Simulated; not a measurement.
## Molecular dynamics, with input and output: BN2H6Cl (part 4 of 4)

Continued. System: BN2H6Cl. Method: RKS PBE-D4/6-31G*. It belongs to a series of runs on one base structure; here: dynamics from the highest image of the converged band.

Geometry of the input (Å):
```
B  0.1377  0.4926  -0.5150
Cl -0.9039  0.1397  2.8309
N  1.3366  0.1749  -1.1565
H  1.3623  -0.5249  -1.8985
H  2.2355  0.6001  -0.9403
N  -1.1085  -0.1965  -0.9067
H  -1.5281  -0.6419  -0.0788
H  -1.8113  0.4963  -1.1965
H  0.2234  1.3576  0.3595
H  -0.2960  0.7519  1.8383
```

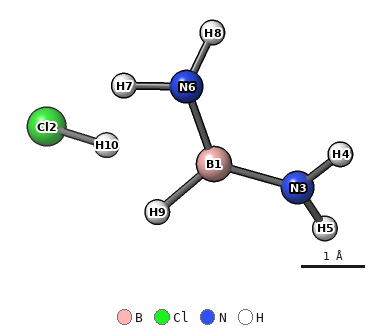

The geometry at step 158 of the log (ball-and-stick view, seen at a tilt; atoms are numbered from 1 in the order of the input).

Trajectory as extended XYZ, continued:
```
10
Properties=species:S:1:pos:R:3:forces:R:3 step=112 time_fs=56.0 energy=-16267.77760 temperature=293.2
B     0.1686    0.3889   -0.4673   -0.2167   0.6280  -0.7232
Cl   -0.9177    0.1356    2.8529   -0.0668  -0.0568   0.2099
N     1.3388    0.2189   -1.2549    0.5211  -0.0965   0.0837
H     1.4605   -0.2589   -2.1534   -0.3642   0.0896   0.2460
H     2.1883    0.7238   -0.9870   -0.1821  -0.3481   0.0795
N    -1.1303   -0.0977   -0.8329    0.8240  -0.9552  -0.1769
H    -2.0509    0.3066   -0.6963    0.1596  -0.0936   0.4741
H    -1.1276   -1.0194   -1.2916   -0.4004   0.5884  -0.1500
H     0.3815    1.1039    0.4946   -0.2239   0.2288   0.0035
H    -0.2405    0.4558    1.7748   -0.0505   0.0153  -0.0466
10
Properties=species:S:1:pos:R:3:forces:R:3 step=116 time_fs=58.0 energy=-16267.74815 temperature=264.8
B     0.1729    0.4004   -0.4690   -0.2823   0.2765  -1.0599
Cl   -0.9190    0.1350    2.8560   -0.0978  -0.0760   0.2470
N     1.3446    0.2185   -1.2611   -0.1321   0.1125   0.8158
H     1.4473   -0.2233   -2.1598   -0.2745  -0.2983  -0.4441
H     2.1986    0.6834   -0.9723    0.1616  -0.1187   0.1529
N    -1.1333   -0.0998   -0.8393    0.8837  -0.5001   0.0576
H    -2.0556    0.3062   -0.7103    0.2234  -0.0209   0.5265
H    -1.1568   -1.0592   -1.1874   -0.2483   0.2544  -0.3496
H     0.3960    1.1055    0.4880   -0.2214   0.3267   0.1493
H    -0.2555    0.4309    1.7666   -0.0121   0.0439  -0.0954
10
Properties=species:S:1:pos:R:3:forces:R:3 step=121 time_fs=60.5 energy=-16267.74263 temperature=259.3
B     0.1768    0.4162   -0.4765   -0.2745   0.0277  -1.0362
Cl   -0.9208    0.1342    2.8602   -0.0760  -0.0746   0.1925
N     1.3512    0.2184   -1.2658   -0.5213  -0.0012   0.6946
H     1.4163   -0.1931   -2.1885   -0.1781  -0.1910  -0.1714
H     2.2203    0.6265   -0.9464    0.2646  -0.0444   0.0514
N    -1.1336   -0.1044   -0.8471    0.8845  -0.2821   0.0923
H    -2.0501    0.3055   -0.6995    0.1727   0.1377   0.5643
H    -1.2057   -1.0953   -1.0755   -0.0021   0.1474  -0.3805
H     0.4022    1.1242    0.4868   -0.2460   0.2257   0.0512
H    -0.2751    0.4021    1.7515   -0.0239   0.0548  -0.0582
10
Properties=species:S:1:pos:R:3:forces:R:3 step=126 time_fs=63.0 energy=-16267.74360 temperature=260.3
B     0.1791    0.4321   -0.4895   -0.2309  -0.0554  -0.6231
Cl   -0.9228    0.1332    2.8648   -0.0150  -0.0598   0.0614
N     1.3559    0.2182   -1.2677   -0.2608  -0.1310   0.0771
H     1.3750   -0.1732   -2.2243   -0.0085   0.1281   0.6967
H     2.2545    0.5657   -0.9187   -0.2271  -0.1906  -0.2879
N    -1.1301   -0.1103   -0.8546    0.6049  -0.2961   0.0706
H    -2.0336    0.3124   -0.6553    0.2301   0.1829   0.5093
H    -1.2546   -1.1207   -0.9860    0.2550   0.3747  -0.3362
H     0.3936    1.1557    0.4877   -0.2756  -0.0067  -0.2199
H    -0.2964    0.3765    1.7333   -0.0721   0.0539   0.0520
10
Properties=species:S:1:pos:R:3:forces:R:3 step=130 time_fs=65.0 energy=-16267.75386 temperature=270.2
B     0.1801    0.4447   -0.5025   -0.2008  -0.1302  -0.2748
Cl   -0.9244    0.1324    2.8686    0.0137  -0.0551  -0.0146
N     1.3587    0.2178   -1.2687   -0.2779  -0.0564   0.2031
H     1.3411   -0.1538   -2.2278    0.1446  -0.0076   0.5207
H     2.2746    0.5099   -0.9074   -0.3469  -0.1267  -0.3896
N    -1.1255   -0.1158   -0.8603    0.2700   0.0839   0.1838
H    -2.0105    0.3254   -0.5981    0.3813   0.0761   0.3697
H    -1.2838   -1.1264   -0.9292    0.3695   0.2776  -0.3621
H     0.3751    1.1815    0.4801   -0.2650  -0.1207  -0.3458
H    -0.3163    0.3584    1.7206   -0.0885   0.0591   0.1096
10
Properties=species:S:1:pos:R:3:forces:R:3 step=135 time_fs=67.5 energy=-16267.76765 temperature=283.5
B     0.1803    0.4596   -0.5202   -0.1989  -0.3165  -0.0216
Cl   -0.9264    0.1312    2.8732   -0.0042  -0.0632  -0.0060
N     1.3609    0.2170   -1.2689   -0.6904   0.0795   0.6844
H     1.3065   -0.1325   -2.2103    0.2065  -0.4510  -0.4342
H     2.2842    0.4348   -0.9127    0.1109   0.1489  -0.1739
N    -1.1186   -0.1221   -0.8666    0.0816   0.8719   0.3900
H    -1.9613    0.3449   -0.5077    0.3895  -0.1111   0.1418
H    -1.3008   -1.1212   -0.8779    0.3502  -0.1597  -0.3981
H     0.3380    1.2079    0.4528   -0.1924  -0.0735  -0.2613
H    -0.3457    0.3390    1.7102   -0.0528   0.0747   0.0791
10
Properties=species:S:1:pos:R:3:forces:R:3 step=140 time_fs=70.0 energy=-16267.76695 temperature=282.7
B     0.1793    0.4728   -0.5380   -0.2294  -0.5366   0.0429
Cl   -0.9283    0.1300    2.8779   -0.0534  -0.0763   0.0778
N     1.3604    0.2164   -1.2667   -0.5861  -0.1400  -0.0029
H     1.2840   -0.1356   -2.2119    0.2161  -0.4293  -0.1932
H     2.2988    0.3679   -0.9286    0.2347   0.2992  -0.0140
N    -1.1113   -0.1249   -0.8713    0.0829   1.0782   0.5236
H    -1.8904    0.3579   -0.4084    0.0877  -0.2560  -0.0315
H    -1.2969   -1.1232   -0.8501    0.3023  -0.1573  -0.3927
H     0.2896    1.2307    0.4108   -0.0720   0.1275   0.0128
H    -0.3781    0.3241    1.7042    0.0170   0.0904  -0.0227
10
Properties=species:S:1:pos:R:3:forces:R:3 step=144 time_fs=72.0 energy=-16267.74553 temperature=262.1
B     0.1777    0.4813   -0.5521   -0.2166  -0.5661   0.1120
Cl   -0.9300    0.1289    2.8817   -0.0708  -0.0784   0.1073
N     1.3582    0.2156   -1.2648    0.1303  -0.4453  -0.8768
H     1.2752   -0.1564   -2.2219    0.2221  -0.1779   0.5334
H     2.3190    0.3267   -0.9428   -0.2460   0.3219  -0.0616
N    -1.1052   -0.1239   -0.8735    0.0096   0.8115   0.6100
H    -1.8290    0.3578   -0.3299   -0.1940  -0.3631  -0.1436
H    -1.2806   -1.1311   -0.8449    0.2804   0.1619  -0.3829
H     0.2475    1.2536    0.3767    0.0312   0.2405   0.1644
H    -0.4035    0.3160    1.6989    0.0537   0.0949  -0.0621
10
Properties=species:S:1:pos:R:3:forces:R:3 step=149 time_fs=74.5 energy=-16267.71934 temperature=236.9
B     0.1746    0.4892   -0.5690   -0.0690  -0.2425   0.3631
Cl   -0.9321    0.1274    2.8867   -0.0417  -0.0649   0.0285
N     1.3561    0.2129   -1.2657    0.6533  -0.5305  -1.0219
H     1.2756   -0.1925   -2.2079    0.1200  -0.1884   0.4582
H     2.3306    0.2930   -0.9633   -0.4552   0.4023   0.0286
N    -1.0977   -0.1195   -0.8738   -0.1847   0.6506   0.7507
H    -1.7631    0.3376   -0.2402   -0.4113  -0.4760  -0.3162
H    -1.2457   -1.1326   -0.8589    0.1821   0.2198  -0.3728
H     0.1969    1.2943    0.3420    0.1547   0.1410   0.0715
H    -0.4325    0.3109    1.6894    0.0517   0.0886   0.0105
10
Properties=species:S:1:pos:R:3:forces:R:3 step=153 time_fs=76.5 energy=-16267.72177 temperature=239.2
B     0.1718    0.4945   -0.5812    0.1437   0.1995   0.5799
Cl   -0.9339    0.1262    2.8907   -0.0060  -0.0491  -0.0721
N     1.3562    0.2091   -1.2695    0.3274  -0.3271  -0.5617
H     1.2814   -0.2301   -2.1777    0.0024  -0.4679  -0.2226
H     2.3224    0.2831   -0.9784    0.0166   0.4925   0.2568
N    -1.0922   -0.1140   -0.8718   -0.3323   0.6347   0.8191
H    -1.7274    0.3015   -0.1814   -0.5117  -0.4639  -0.4090
H    -1.2097   -1.1251   -0.8862    0.0718  -0.0401  -0.3832
H     0.1628    1.3331    0.3174    0.2502  -0.0594  -0.1157
H    -0.4535    0.3107    1.6821    0.0377   0.0809   0.1084
10
Properties=species:S:1:pos:R:3:forces:R:3 step=158 time_fs=79.0 energy=-16267.76848 temperature=284.4
B     0.1692    0.5023   -0.5935    0.4030   0.6496   0.6526
Cl   -0.9362    0.1245    2.8955    0.0049  -0.0380  -0.1160
N     1.3575    0.2030   -1.2764   -0.0693  -0.3297  -0.5269
H     1.2891   -0.3017   -2.1506    0.0201  -0.4314  -0.2079
H     2.3141    0.2973   -0.9835    0.3127   0.5086   0.3150
N    -1.0866   -0.1047   -0.8661   -0.4805   0.1370   0.7251
H    -1.7105    0.2324   -0.1294   -0.5704  -0.3088  -0.3826
H    -1.1609   -1.1175   -0.9412   -0.0111  -0.0516  -0.3937
H     0.1339    1.3779    0.2803    0.3422  -0.2125  -0.2119
H    -0.4776    0.3148    1.6788    0.0483   0.0767   0.1462
10
Properties=species:S:1:pos:R:3:forces:R:3 step=163 time_fs=81.5 energy=-16267.86124 temperature=374.0
B     0.1687    0.5135   -0.6023    0.5133   0.7169   0.4321
Cl   -0.9384    0.1228    2.9002   -0.0281  -0.0416  -0.0315
N     1.3588    0.1955   -1.2858    0.2665  -0.6178  -0.7803
H     1.2988   -0.3960   -2.1317    0.1918   0.1496   0.5905
H     2.3191    0.3407   -0.9722   -0.3379   0.3014  -0.0650
N    -1.0831   -0.0951   -0.8573   -0.5788  -0.7065   0.5223
H    -1.7267    0.1448   -0.1005   -0.4179  -0.1333  -0.3740
H    -1.1128   -1.1106   -1.0190   -0.0745   0.3596  -0.2986
H     0.1251    1.4113    0.2319    0.3743  -0.1076  -0.0440
H    -0.4986    0.3234    1.6836    0.0913   0.0791   0.0485
10
Properties=species:S:1:pos:R:3:forces:R:3 step=167 time_fs=83.5 energy=-16267.93183 temperature=442.2
B     0.1703    0.5253   -0.6076    0.4515   0.4797   0.1104
Cl   -0.9402    0.1214    2.9039   -0.0548  -0.0460   0.0469
N     1.3604    0.1877   -1.2955    0.2381  -0.4537  -0.4050
H     1.3141   -0.4678   -2.0953    0.2764   0.2846   0.6167
H     2.3119    0.3890   -0.9644   -0.5449   0.1013  -0.3023
N    -1.0820   -0.0893   -0.8486   -0.5423  -1.0085   0.4131
H    -1.7578    0.0685   -0.0936   -0.1460   0.0011  -0.4405
H    -1.0773   -1.0916   -1.0945   -0.1511   0.4581  -0.1853
H     0.1341    1.4333    0.1909    0.3551   0.1054   0.1910
H    -0.5117    0.3338    1.6898    0.1180   0.0782  -0.0450
10
Properties=species:S:1:pos:R:3:forces:R:3 step=172 time_fs=86.0 energy=-16268.00531 temperature=513.2
B     0.1745    0.5423   -0.6137    0.1885   0.1030  -0.1857
Cl   -0.9425    0.1196    2.9086   -0.0443  -0.0326   0.0244
N     1.3631    0.1764   -1.3090   -0.5410   0.2225   0.4130
H     1.3479   -0.5458   -2.0210    0.2866  -0.1801  -0.0280
H     2.2778    0.4551   -0.9699    0.0524   0.0532  -0.2607
N    -1.0827   -0.0858   -0.8362   -0.1951  -0.8381   0.2467
H    -1.8037   -0.0260   -0.1084    0.0978   0.1940  -0.3812
H    -1.0415   -1.0452   -1.1986   -0.2380   0.1938  -0.1118
H     0.1641    1.4668    0.1503    0.2906   0.2278   0.3261
H    -0.5218    0.3508    1.6953    0.1025   0.0565  -0.0428
10
Properties=species:S:1:pos:R:3:forces:R:3 step=177 time_fs=88.5 energy=-16268.02221 temperature=529.5
B     0.1797    0.5600   -0.6207   -0.1736  -0.0748  -0.1245
Cl   -0.9450    0.1177    2.9133    0.0041   0.0024  -0.1085
N     1.3636    0.1659   -1.3209   -0.9230   0.3898   0.5434
H     1.3987   -0.6318   -1.9449    0.2300  -0.1389  -0.0459
H     2.2458    0.5247   -0.9911    0.4255   0.0330  -0.2230
N    -1.0841   -0.0859   -0.8228    0.4309  -0.6453  -0.1633
H    -1.8452   -0.1092   -0.1447    0.0727   0.3485  -0.0959
H    -1.0197   -0.9863   -1.3093   -0.2873   0.0936   0.0142
H     0.2112    1.5120    0.1274    0.1722  -0.0222   0.1309
H    -0.5260    0.3711    1.6989    0.0484   0.0140   0.0726
10
Properties=species:S:1:pos:R:3:forces:R:3 step=181 time_fs=90.5 energy=-16267.99121 temperature=499.5
B     0.1833    0.5739   -0.6268   -0.3964  -0.1604   0.0539
Cl   -0.9469    0.1161    2.9170    0.0292   0.0247  -0.1758
N     1.3614    0.1586   -1.3288   -0.3429   0.1114   0.3287
H     1.4490   -0.7055   -1.8853    0.0567   0.5342   0.3650
H     2.2358    0.5811   -1.0182    0.0279  -0.2262  -0.3778
N    -1.0840   -0.0880   -0.8126    0.8250  -0.6215  -0.5526
H    -1.8750   -0.1612   -0.1790    0.0527   0.4249   0.0736
H    -1.0144   -0.9345   -1.3972   -0.2999   0.2239   0.2439
H     0.2565    1.5479    0.1153    0.0279  -0.2978  -0.0889
H    -0.5271    0.3881    1.7045    0.0199  -0.0132   0.1300
10
Properties=species:S:1:pos:R:3:forces:R:3 step=186 time_fs=93.0 energy=-16267.92005 temperature=430.9
B     0.1857    0.5903   -0.6342   -0.4745  -0.4063   0.1499
Cl   -0.9493    0.1143    2.9213    0.0131   0.0221  -0.1237
N     1.3574    0.1500   -1.3374    0.2397   0.1886   0.3402
H     1.5137   -0.7690   -1.7924   -0.2150   0.7637   0.3544
H     2.2236    0.6388   -1.0722   -0.2898  -0.4178  -0.3958
N    -1.0808   -0.0930   -0.8018    0.9046  -0.4405  -0.7147
H    -1.9083   -0.2030   -0.2184    0.2175   0.5186   0.0850
H    -1.0237   -0.8581   -1.4935   -0.2520   0.1892   0.4118
H     0.3139    1.5768    0.0954   -0.1765  -0.4026  -0.1791
H    -0.5272    0.4087    1.7179    0.0329  -0.0148   0.0720
10
Properties=species:S:1:pos:R:3:forces:R:3 step=191 time_fs=95.5 energy=-16267.86456 temperature=377.2
B     0.1857    0.6044   -0.6408   -0.3542  -0.8266   0.0074
Cl   -0.9516    0.1124    2.9254   -0.0292  -0.0023  -0.0010
N     1.3541    0.1425   -1.3444   -0.1596   0.7156   0.4898
H     1.5666   -0.7924   -1.6806   -0.2958  -0.0629  -0.1044
H     2.1981    0.6743   -1.1484    0.1292  -0.0819  -0.1467
N    -1.0737   -0.0999   -0.7941    0.8464  -0.0574  -0.5722
H    -1.9292   -0.2140   -0.2525    0.2773   0.5832   0.1300
H    -1.0477   -0.7719   -1.5669   -0.1504  -0.1274   0.2529
H     0.3609    1.5834    0.0662   -0.3371  -0.1485  -0.0046
H    -0.5252    0.4285    1.7352    0.0733   0.0082  -0.0513
10
Properties=species:S:1:pos:R:3:forces:R:3 step=195 time_fs=97.5 energy=-16267.81116 temperature=325.7
B     0.1842    0.6125   -0.6460   -0.1855  -1.1008  -0.1487
Cl   -0.9536    0.1110    2.9287   -0.0390  -0.0067   0.0265
N     1.3511    0.1384   -1.3486   -0.3854   0.7596   0.3992
H     1.5963   -0.8099   -1.5935   -0.3271  -0.3717  -0.2322
H     2.1814    0.6978   -1.2168    0.3579   0.1423  -0.0158
N    -1.0653   -0.1057   -0.7897    0.8473   0.1046  -0.5569
H    -1.9345   -0.1979   -0.2741    0.1349   0.5826   0.2432
H    -1.0738   -0.7071   -1.6139   -0.0742  -0.2822   0.1589
H     0.3846    1.5816    0.0421   -0.4118   0.1584   0.2041
H    -0.5206    0.4446    1.7475    0.0831   0.0139  -0.0783
10
Properties=species:S:1:pos:R:3:forces:R:3 step=200 time_fs=100.0 energy=-16267.77816 temperature=293.7
B     0.1814    0.6172   -0.6532    0.1003  -0.9769  -0.1320
Cl   -0.9560    0.1092    2.9328   -0.0040   0.0240  -0.0674
N     1.3462    0.1360   -1.3524    0.2922   0.2326   0.1268
H     1.6148   -0.8456   -1.4959   -0.4871   0.3740  -0.1516
H     2.1759    0.7319   -1.3034   -0.1028  -0.2043   0.0329
N    -1.0518   -0.1126   -0.7865    0.5362  -0.0218  -0.6857
H    -1.9340   -0.1466   -0.2883    0.0872   0.5430   0.2394
H    -1.1101   -0.6404   -1.6627    0.0032  -0.2424   0.3443
H     0.3919    1.5880    0.0230   -0.4756   0.2828   0.2785
H    -0.5106    0.4653    1.7593    0.0503  -0.0111   0.0149
```

The PBE-D4/6-31G* dynamics run behind this (10 atoms in its input) took 7.3 min on one thread of Arm Neoverse V1, with a peak memory of 0.11 GiB. Launch command: `dft run input.yaml --threads 1 --pin off --max-ram 2048MiB --backend cpu --events-out ev --progress --plain --runs-dir out`. The host was shared, and the program was a development build.
